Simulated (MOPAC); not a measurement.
# Run report: SnHBrOF (charge −1), geometry relaxation (part 1 of 2)

System: SnHBrOF, charge −1.
Method: PM6-D3, closed shell, dispersion D3 (MOPAC 23.2.5).

The geometry is that of the parent species in another charge or spin state. The geometry comes from this level: PBE0-D4/def2-TZVP.

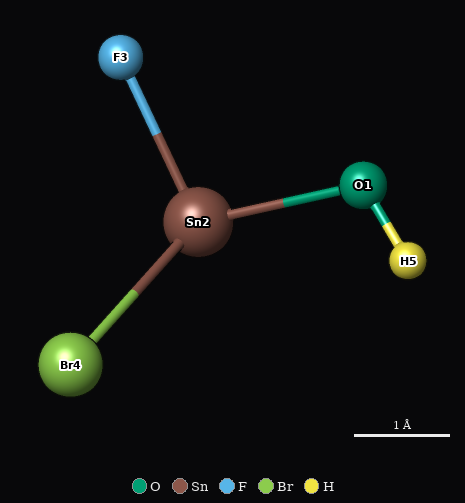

Fig. 1: The input geometry (ball-and-stick view, seen at a tilt; atoms are numbered from 1 in the order of the input). Sticks mark near contacts.

**Results in brief**

```json
{"quantity": "outcome", "value": "converged"}
{"quantity": "heat of formation", "value": "−191.24 kcal/mol"}
{"quantity": "basis functions", "value": "22"}
{"quantity": "hardware", "value": "1 thread of Arm Neoverse N1, 16 GiB of memory available, shared host"}
{"quantity": "wall time", "value": "4.8 s"}
{"quantity": "peak memory", "value": "0.12 GiB"}
```

**Notes**

MOPAC's energies along a path are heats of formation.

**Input file (job.py)**
```python
from ase.calculators.mopac import MOPAC
from ase.vibrations import Vibrations
from ase.optimize import BFGS
from ase.io import read

molecule = read("mol.xyz")
pm = MOPAC(label="job", method="PM6-D3", task="1SCF GRADIENTS AUX(PRECISION=6) THREADS=1", charge=-1)
molecule.calc = pm
opt = BFGS(molecule, trajectory="opt.traj")
done = opt.run(fmax=0.05, steps=80)
print("converged:", done)
e = molecule.get_potential_energy()
print("energy / eV: %.6f" % e)
print("forces (eV/A):")
for sym, f in zip(molecule.get_chemical_symbols(), molecule.get_forces()):
    print(f"{sym:2s} {f[0]:10.5f} {f[1]:10.5f} {f[2]:10.5f}")
homo, lumo = pm.get_homo_lumo_levels()
print(f"HOMO {homo:.3f} eV, LUMO {lumo:.3f} eV, gap {lumo - homo:.3f} eV")
print("final positions (A):")
for atom in molecule:
    print(f"{atom.symbol:2s} {atom.x:11.6f} {atom.y:11.6f} {atom.z:11.6f}")
vib = Vibrations(molecule, name="vib", delta=0.01)
vib.run()
vib.summary()
```

**File mol.xyz**
```
5

O      0.362000     1.352900     0.213100
Sn    -0.203100    -0.490300     0.565500
F      1.486700    -1.353400     0.823600
Br    -1.261000    -1.479000    -1.473200
H     -0.334700     1.896100    -0.170300
```

Command:
```bash
export ASE_MOPAC_COMMAND="mopac PREFIX.mop > /dev/null 2>&1"
python job.py
```

**The program's output**
```
Step          Energy          fmax
BFGS:    0        -7.601058        3.375011
BFGS:    1        -7.858410        2.097176
BFGS:    2        -8.015710        1.126025
BFGS:    3        -8.049971        0.777606
BFGS:    4        -8.071974        0.413771
BFGS:    5        -8.082020        0.309621
BFGS:    6        -8.086743        0.249187
BFGS:    7        -8.092348        0.303348
BFGS:    8        -8.099338        0.343083
BFGS:    9        -8.105380        0.287308
BFGS:   10        -8.109652        0.231992
BFGS:   11        -8.113429        0.201547
BFGS:   12        -8.116668        0.179934
BFGS:   13        -8.118798        0.162153
BFGS:   14        -8.120522        0.172114
BFGS:   15        -8.123066        0.217596
BFGS:   16        -8.127410        0.315562
BFGS:   17        -8.133989        0.403993
BFGS:   18        -8.141297        0.361497
BFGS:   19        -8.148377        0.281203
BFGS:   20        -8.154581        0.356751
BFGS:   21        -8.167133        0.550959
BFGS:   22        -8.170010        0.618631
BFGS:   23        -8.198098        0.435209
BFGS:   24        -8.209176        0.355916
BFGS:   25        -8.216609        0.131479
BFGS:   26        -8.217837        0.142087
BFGS:   27        -8.222259        0.198183
BFGS:   28        -8.227198        0.196019
BFGS:   29        -8.232248        0.260695
BFGS:   30        -8.236949        0.374669
BFGS:   31        -8.242981        0.288340
BFGS:   32        -8.248831        0.572058
BFGS:   33        -8.257816        0.378118
BFGS:   34        -8.267539        0.281116
BFGS:   35        -8.274497        0.125048
BFGS:   36        -8.275088        0.527207
BFGS:   37        -8.282198        0.161739
BFGS:   38        -8.285227        0.130814
BFGS:   39        -8.286700        0.341675
BFGS:   40        -8.289095        0.054390
BFGS:   41        -8.289790        0.059515
BFGS:   42        -8.290383        0.116978
BFGS:   43        -8.290792        0.070545
BFGS:   44        -8.291375        0.063026
BFGS:   45        -8.292242        0.077092
BFGS:   46        -8.292738        0.037894
converged: True
energy / eV: -8.292738
forces (eV/A):
O     0.00791    0.01886    0.02536
Sn   -0.02170    0.02613    0.00088
F     0.00031   -0.02875   -0.02469
Br    0.02569   -0.02032    0.00370
H    -0.01221    0.00407   -0.00526
HOMO -4.232 eV, LUMO 4.526 eV, gap 8.758 eV
final positions (A):
O    -0.197143    1.351690    0.350719
Sn   -0.406315   -0.603098    0.896215
F     1.558611   -0.958537    0.488011
Br   -1.338314   -1.364642   -1.454422
H     0.433061    1.500887   -0.321823
---------------------
  #    meV     cm^-1
---------------------
  0    1.6i     12.8i
  1    0.6i      4.9i
  2    0.0i      0.1i
  3    0.0       0.1
  4    0.0       0.1
  5    1.0       7.7
  6   11.2      90.2
  7   12.1      97.5
  8   18.8     151.6
  9   22.5     181.8
 10   34.4     277.7
 11   52.4     422.6
 12   66.3     535.1
 13  111.0     895.7
 14  305.9    2467.4
---------------------
Zero-point energy: 0.318 eV
```

**Trajectory as extended XYZ (Å, eV, eV/Å), 47 frames, from step=0 to step=46**
```
5
Properties=species:S:1:pos:R:3:forces:R:3 step=0 energy=-7.60106
O     0.3620    1.3529    0.2131   -0.0798   1.4887  -0.8690
Sn   -0.2031   -0.4903    0.5655   -2.7627   0.1039   1.9358
F     1.4867   -1.3534    0.8236    2.5389  -1.1075   0.0175
Br   -1.2610   -1.4790   -1.4732   -0.2861  -0.3427  -1.2437
H    -0.3347    1.8961   -0.1703    0.5898  -0.1425   0.1594
5
Properties=species:S:1:pos:R:3:forces:R:3 step=1 energy=-7.85841
O     0.3609    1.3742    0.2007    0.1033   0.7631  -0.5399
Sn   -0.2426   -0.4888    0.5932   -1.0839  -0.3888   1.7527
F     1.5230   -1.3692    0.8238    0.9474  -0.3539  -0.1623
Br   -1.2651   -1.4839   -1.4910   -0.1819  -0.2286  -0.9779
H    -0.3263    1.8941   -0.1680    0.2152   0.2082  -0.0727
5
Properties=species:S:1:pos:R:3:forces:R:3 step=2 energy=-8.01571
O     0.3636    1.4009    0.1824    0.1563  -0.1686  -0.1091
Sn   -0.2826   -0.4997    0.6498    0.2154  -0.3522   1.0476
F     1.5584   -1.3830    0.8192   -0.2208   0.1500  -0.2054
Br   -1.2712   -1.4916   -1.5231   -0.0168  -0.0345  -0.4813
H    -0.3182    1.8996   -0.1696   -0.1340   0.4052  -0.2518
5
Properties=species:S:1:pos:R:3:forces:R:3 step=3 energy=-8.04997
O     0.3668    1.4058    0.1752    0.0250  -0.3824  -0.0032
Sn   -0.2919   -0.5078    0.6836    0.4493  -0.1805   0.6085
F     1.5663   -1.3851    0.8147   -0.4236   0.2233  -0.1741
Br   -1.2733   -1.4943   -1.5405    0.0581   0.0572  -0.2202
H    -0.3179    1.9078   -0.1742   -0.1087   0.2825  -0.2109
5
Properties=species:S:1:pos:R:3:forces:R:3 step=4 energy=-8.07197
O     0.3684    1.4018    0.1704   -0.1448  -0.3601   0.0062
Sn   -0.2908   -0.5151    0.7154    0.3403   0.0055   0.2353
F     1.5647   -1.3830    0.8088   -0.3347   0.1754  -0.1324
Br   -1.2733   -1.4948   -1.5552    0.1138   0.1254  -0.0054
H    -0.3191    1.9174   -0.1807    0.0255   0.0539  -0.1037
5
Properties=species:S:1:pos:R:3:forces:R:3 step=5 energy=-8.08202
O     0.3660    1.3930    0.1683   -0.2109  -0.2251  -0.0267
Sn   -0.2843   -0.5178    0.7342    0.0556   0.1050   0.0638
F     1.5581   -1.3789    0.8035   -0.1007   0.0739  -0.1074
Br   -1.2710   -1.4924   -1.5618    0.1365   0.1536   0.0979
H    -0.3189    1.9224   -0.1855    0.1195  -0.1074  -0.0275
5
Properties=species:S:1:pos:R:3:forces:R:3 step=6 energy=-8.08674
O     0.3611    1.3847    0.1669   -0.1789  -0.1260  -0.0407
Sn   -0.2803   -0.5171    0.7436   -0.1445   0.1115   0.0178
F     1.5531   -1.3756    0.7991    0.0585   0.0080  -0.0961
Br   -1.2673   -1.4884   -1.5627    0.1390   0.1598   0.1313
H    -0.3167    1.9227   -0.1882    0.1259  -0.1534  -0.0123
5
Properties=species:S:1:pos:R:3:forces:R:3 step=7 energy=-8.09235
O     0.3522    1.3727    0.1646   -0.0879  -0.0299  -0.0360
Sn   -0.2788   -0.5144    0.7550   -0.2976   0.0585  -0.0061
F     1.5486   -1.3716    0.7920    0.1711  -0.0369  -0.0837
Br   -1.2603   -1.4805   -1.5611    0.1315   0.1597   0.1529
H    -0.3119    1.9201   -0.1918    0.0829  -0.1515  -0.0272
5
Properties=species:S:1:pos:R:3:forces:R:3 step=8 energy=-8.09934
O     0.3390    1.3558    0.1609    0.0412   0.0552  -0.0092
Sn   -0.2823   -0.5102    0.7706   -0.3376  -0.0581  -0.0187
F     1.5454   -1.3667    0.7807    0.1848  -0.0401  -0.0657
Br   -1.2480   -1.4665   -1.5559    0.1098   0.1508   0.1616
H    -0.3041    1.9139   -0.1976    0.0019  -0.1078  -0.0680
5
Properties=species:S:1:pos:R:3:forces:R:3 step=9 energy=-8.10538
O     0.3266    1.3395    0.1573    0.1377   0.0980   0.0291
Sn   -0.2911   -0.5076    0.7855   -0.2270  -0.1750  -0.0189
F     1.5446   -1.3619    0.7680    0.0841   0.0005  -0.0429
Br   -1.2336   -1.4494   -1.5472    0.0764   0.1308   0.1437
H    -0.2965    1.9058   -0.2048   -0.0711  -0.0543  -0.1110
5
Properties=species:S:1:pos:R:3:forces:R:3 step=10 energy=-8.10965
O     0.3195    1.3288    0.1553    0.1702   0.1051   0.0609
Sn   -0.3011   -0.5088    0.7952   -0.0696  -0.2213  -0.0038
F     1.5447   -1.3580    0.7577   -0.0343   0.0417  -0.0221
Br   -1.2212   -1.4338   -1.5373    0.0405   0.1031   0.0981
H    -0.2920    1.8981   -0.2123   -0.1068  -0.0286  -0.1331
5
Properties=species:S:1:pos:R:3:forces:R:3 step=11 energy=-8.11343
O     0.3172    1.3228    0.1553    0.1502   0.0931   0.0841
Sn   -0.3108   -0.5138    0.8013    0.0759  -0.1852   0.0240
F     1.5443   -1.3542    0.7493   -0.1198   0.0619  -0.0055
Br   -1.2104   -1.4192   -1.5265    0.0032   0.0690   0.0291
H    -0.2904    1.8907   -0.2207   -0.1094  -0.0388  -0.1318
5
Properties=species:S:1:pos:R:3:forces:R:3 step=12 energy=-8.11667
O     0.3197    1.3220    0.1575    0.0817   0.0677   0.0939
Sn   -0.3178   -0.5218    0.8046    0.1583  -0.0692   0.0503
F     1.5427   -1.3507    0.7437   -0.1344   0.0488   0.0032
Br   -1.2027   -1.4071   -1.5175   -0.0276   0.0374  -0.0420
H    -0.2921    1.8839   -0.2296   -0.0780  -0.0847  -0.1054
5
Properties=species:S:1:pos:R:3:forces:R:3 step=13 energy=-8.11880
O     0.3241    1.3245    0.1608    0.0041   0.0451   0.0902
Sn   -0.3195   -0.5283    0.8069    0.1422   0.0568   0.0534
F     1.5401   -1.3484    0.7411   -0.0736   0.0104   0.0036
Br   -1.1996   -1.4001   -1.5135   -0.0404   0.0229  -0.0758
H    -0.2953    1.8785   -0.2367   -0.0323  -0.1352  -0.0714
5
Properties=species:S:1:pos:R:3:forces:R:3 step=14 energy=-8.12052
O     0.3271    1.3268    0.1648   -0.0518   0.0338   0.0843
Sn   -0.3184   -0.5320    0.8108    0.0734   0.1451   0.0404
F     1.5370   -1.3464    0.7389    0.0172  -0.0340   0.0025
Br   -1.1978   -1.3942   -1.5122   -0.0432   0.0203  -0.0793
H    -0.2981    1.8720   -0.2437    0.0045  -0.1652  -0.0480
5
Properties=species:S:1:pos:R:3:forces:R:3 step=15 energy=-8.12307
O     0.3291    1.3287    0.1719   -0.1041   0.0296   0.0783
Sn   -0.3161   -0.5341    0.8190   -0.0316   0.2145   0.0181
F     1.5327   -1.3437    0.7343    0.1392  -0.0901   0.0031
Br   -1.1944   -1.3833   -1.5110   -0.0448   0.0228  -0.0680
H    -0.3013    1.8586   -0.2556    0.0413  -0.1769  -0.0316
5
Properties=species:S:1:pos:R:3:forces:R:3 step=16 energy=-8.12741
O     0.3290    1.3305    0.1859   -0.1686   0.0414   0.0639
Sn   -0.3132   -0.5339    0.8355   -0.1506   0.2443  -0.0121
F     1.5269   -1.3397    0.7246    0.2764  -0.1520   0.0079
Br   -1.1875   -1.3612   -1.5088   -0.0486   0.0306  -0.0407
H    -0.3054    1.8305   -0.2785    0.0913  -0.1642  -0.0191
5
Properties=species:S:1:pos:R:3:forces:R:3 step=17 energy=-8.13399
O     0.3243    1.3324    0.2093   -0.2642   0.0936   0.0121
Sn   -0.3109   -0.5297    0.8626   -0.2128   0.1803  -0.0443
F     1.5214   -1.3349    0.7078    0.3567  -0.1885   0.0215
Br   -1.1756   -1.3230   -1.5045   -0.0568   0.0448   0.0047
H    -0.3093    1.7816   -0.3165    0.1772  -0.1302   0.0061
5
Properties=species:S:1:pos:R:3:forces:R:3 step=18 energy=-8.14130
O     0.3123    1.3343    0.2337   -0.3216   0.1575  -0.0497
Sn   -0.3101   -0.5215    0.8908   -0.1425  -0.0011  -0.0648
F     1.5201   -1.3324    0.6899    0.2886  -0.1556   0.0472
Br   -1.1635   -1.2813   -1.4994   -0.0662   0.0594   0.0532
H    -0.3089    1.7272   -0.3563    0.2417  -0.0602   0.0142
5
Properties=species:S:1:pos:R:3:forces:R:3 step=19 energy=-8.14838
O     0.2954    1.3379    0.2489   -0.2397   0.1470   0.0020
Sn   -0.3101   -0.5130    0.9066    0.0128  -0.2147  -0.0568
F     1.5246   -1.3342    0.6797    0.1194  -0.0706   0.0749
Br   -1.1576   -1.2534   -1.4956   -0.0713   0.0657   0.0781
H    -0.3025    1.6890   -0.3809    0.1788   0.0726  -0.0982
5
Properties=species:S:1:pos:R:3:forces:R:3 step=20 energy=-8.15458
O     0.2775    1.3461    0.2673   -0.2593   0.1238  -0.0135
Sn   -0.3104   -0.5111    0.9211    0.1640  -0.3149  -0.0353
F     1.5299   -1.3363    0.6700   -0.0203  -0.0014   0.0960
Br   -1.1518   -1.2209   -1.4882   -0.0839   0.0562   0.0666
H    -0.2953    1.6486   -0.4115    0.1995   0.1362  -0.1138
5
Properties=species:S:1:pos:R:3:forces:R:3 step=21 energy=-8.16713
O     0.2355    1.3635    0.2913   -0.1759   0.0048   0.0950
Sn   -0.3073   -0.5130    0.9354    0.3751  -0.4035   0.0067
F     1.5447   -1.3444    0.6627   -0.2370   0.1198   0.1113
Br   -1.1502   -1.1771   -1.4770   -0.0951   0.0274   0.0314
H    -0.2729    1.5973   -0.4537    0.1329   0.2515  -0.2445
5
Properties=species:S:1:pos:R:3:forces:R:3 step=22 energy=-8.17001
O     0.1702    1.3849    0.3333   -0.4083  -0.0001  -0.4447
Sn   -0.2982   -0.5216    0.9700    0.4894  -0.3780  -0.0171
F     1.5603   -1.3513    0.6463   -0.3800   0.2176   0.1255
Br   -1.1431   -1.0999   -1.4590   -0.1181  -0.0440   0.0012
H    -0.2392    1.5143   -0.5319    0.4170   0.2045   0.3351
5
Properties=species:S:1:pos:R:3:forces:R:3 step=23 energy=-8.19810
O     0.1207    1.3986    0.3251   -0.0262  -0.2519   0.3195
Sn   -0.2849   -0.5380    0.9494    0.3966  -0.1774   0.0257
F     1.5807   -1.3655    0.6683   -0.3488   0.2426   0.0487
Br   -1.1655   -1.1125   -1.4582   -0.0829  -0.0482  -0.0377
H    -0.2011    1.5438   -0.5259    0.0613   0.2349  -0.3561
```
